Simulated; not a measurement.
# Atomic calculation for Eu

- system: atomic europium (Eu) in the configuration [Xe] 4f7 6s2 (high spin).
- method: scalar-relativistic Kohn-Sham, exchange-only B88, spin-polarised, spherical densities, point nucleus (the in-house radial solver)

### The input
```
Z 63
configuration [Xe] 4f7 6s2
relativity scalar-relativistic
functional b88,
spin polarised
nucleus point
c 137.035999084
```

Energies in input and log are in hartree, lengths in bohr.

### Output
```
1s      1   1.0000       -1777.75441010
2s      1   1.0000        -291.85700504
2p      1   3.0000        -260.02381141
3s      1   1.0000         -64.18464970
3p      1   3.0000         -54.28017854
3d      1   5.0000         -41.03117914
4s      1   1.0000         -12.76419904
4p      1   3.0000          -9.50776435
4d      1   5.0000          -4.97345225
4f      1   7.0000          -0.11824710
5s      1   1.0000          -1.64841794
5p      1   3.0000          -0.87130553
6s      1   1.0000          -0.11609825
1s      2   1.0000       -1777.75433861
2s      2   1.0000        -291.85565377
2p      2   3.0000        -260.02288364
3s      2   1.0000         -64.09753874
3p      2   3.0000         -54.19349932
3d      2   5.0000         -40.96457555
4s      2   1.0000         -12.54504952
4p      2   3.0000          -9.28876646
4d      2   5.0000          -4.75508585
4f      2   0.0000           0.00021466
5s      2   1.0000          -1.51817261
5p      2   3.0000          -0.77387584
6s      2   1.0000          -0.10472291
Etot -10841.91823846655
Ekin 11619.701216478272
Encl -26434.668125651628
Eh 4212.927786893722
Exc -239.8791161869159
err 8.488771053655592e-09
it 15
```

### Slater integrals of the outer shells (hartree)

| integral | value |
| --- | --- |
| F0(6s,6s) | 0.2115 |
| F0(6s,4f) | 0.2770 |
| G3(6s,4f) | 0.0100 |
| F0(6s,5p) | 0.2674 |
| G1(6s,5p) | 0.0181 |
| F0(6s,5s) | 0.2710 |
| G0(6s,5s) | 0.0094 |
| F0(4f,4f) | 0.9939 |

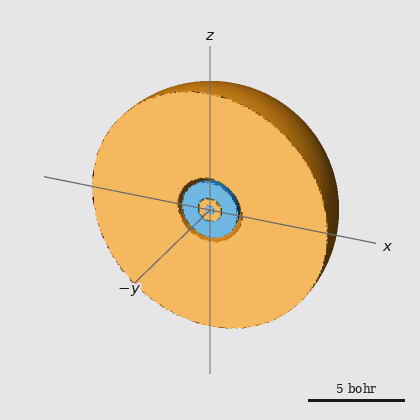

The 6s orbital of down spin. The surface of constant |ψ| that holds about 90 % of the electron is drawn, orange where ψ is positive and blue where it is negative, with the half in front of the xz plane cut away and the cut face painted. The radial function comes from the spherical calculation and is multiplied by a real spherical harmonic; the overall sign is chosen so that the largest lobe of P(r) is positive; at the scalar-relativistic level it is the large component. It has no angular node and 5 radial nodes, at r = 0.0272, 0.108, 0.281, 0.656 and 1.70 bohr; only the outer 2 can be made out at this scale. The outermost maximum of P² lies at 3.74 bohr, ⟨r⟩ = 4.51 bohr, 90 % of the charge lies within 6.75 bohr, and the eigenvalue is −2.85 eV, with 1 electron in the shell for this spin.

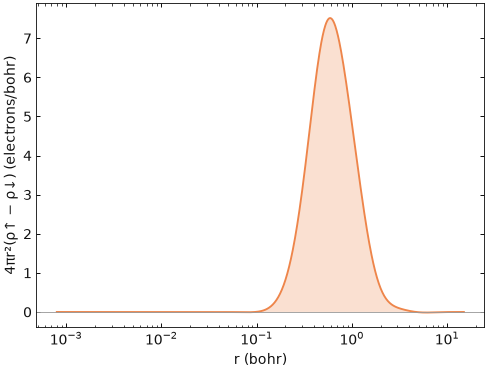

The radial spin density. The curve integrates to 7 unpaired electrons, held by 4f (+7). Its largest value, 7.52 electrons/bohr, lies near r = 0.59 bohr. Regions of the opposite sign hold 0.048 electrons in all, from the polarisation of filled shells.

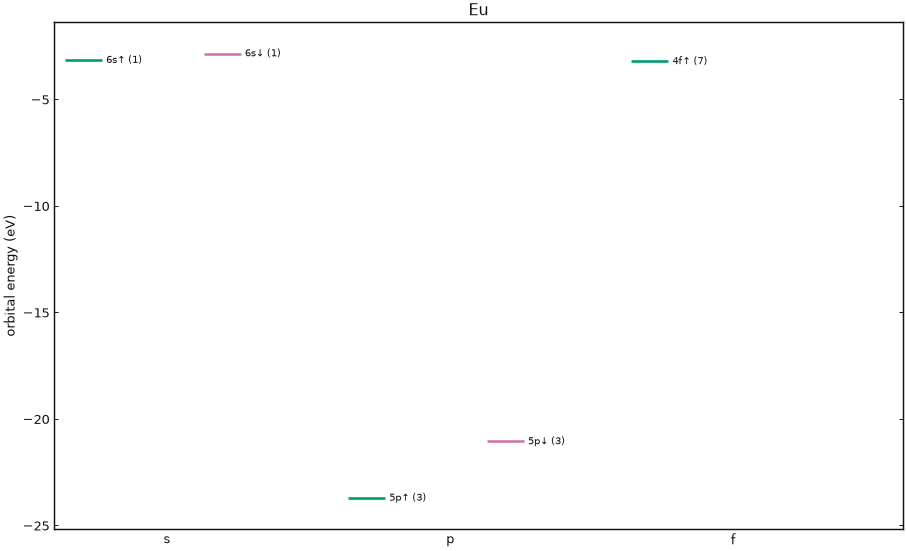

The outer levels are drawn by angular momentum (occupations in brackets, up spins at the left of each column and down spins at the right). The highest occupied level is 6s down at −2.85 eV. From the top down the occupied levels run 6s down (−2.85 eV), 6s up (−3.16 eV), 4f up (−3.22 eV), 5p down (−21.1 eV), 5p up (−23.7 eV). The largest exchange splitting (down less up) among the shells drawn in both spins is that of 5p, 2.65 eV. The open 4f shell lies under a filled one.

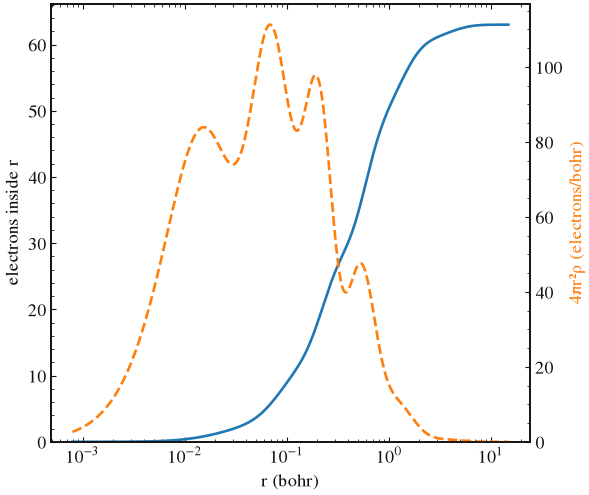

The number of electrons inside radius r (solid) and the radial density 4πr²ρ (dashed). The count levels off at 63 electrons. Half of them lie within 0.435 bohr, 90 % within 1.59 bohr and 99 % within 4.96 bohr. The radial density has minima at 0.0296, 0.127 and 0.380 bohr, where the count stands at 1.9, 11.2 and 29.2; these part the shells that the density resolves.

### Summary

```
                       quantity                      value
                        outcome                  converged
                   total energy        −10841.9182 hartree
                 kinetic energy         11619.7012 hartree
        electron–nucleus energy        −26434.6681 hartree
                 Hartree energy          4212.9278 hartree
    exchange–correlation energy        −239.879116 hartree
radius at density 0.001 e/bohr³                  5.26 bohr
                 SCF iterations                         15
                       hardware  1 CPU thread, shared host
```

Cost: the run behind this needed 0.39 s on one thread (processor not recorded).
